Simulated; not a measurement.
System: the Am⁹⁴⁺ ion, configuration 1s1. The calculation used the in-house radial solver at this level: scalar-relativistic Kohn-Sham, r2SCAN, spin-unpolarised, spherical densities, finite nucleus.

```
Z 95
configuration 1s1 2s0 2p0
relativity scalar-relativistic
functional r2scan,r2scan
spin unpolarised
nucleus finite rms 5.9048 fm
c 137.035999084
```

Wanted: the number of electrons inside radius r (solid) and the radial density 4πr²ρ (dashed).

The count levels off at 1 electrons. Half of them lie within 0.0112 bohr, 90 % within 0.0240 bohr and 99 % within 0.0394 bohr. The radial density has a single maximum, so no shell boundary shows.

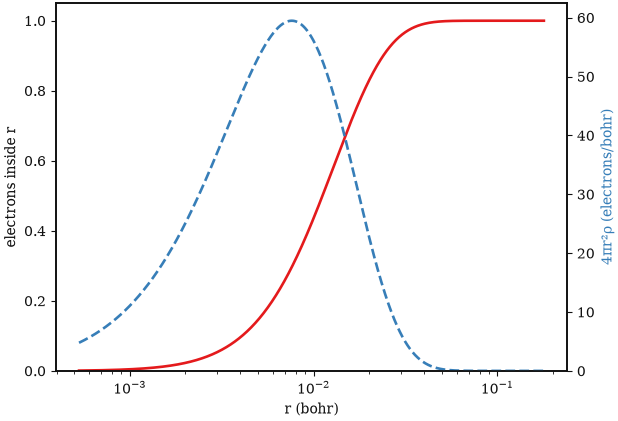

The run behind this took 0.02 s on one thread (processor not recorded).
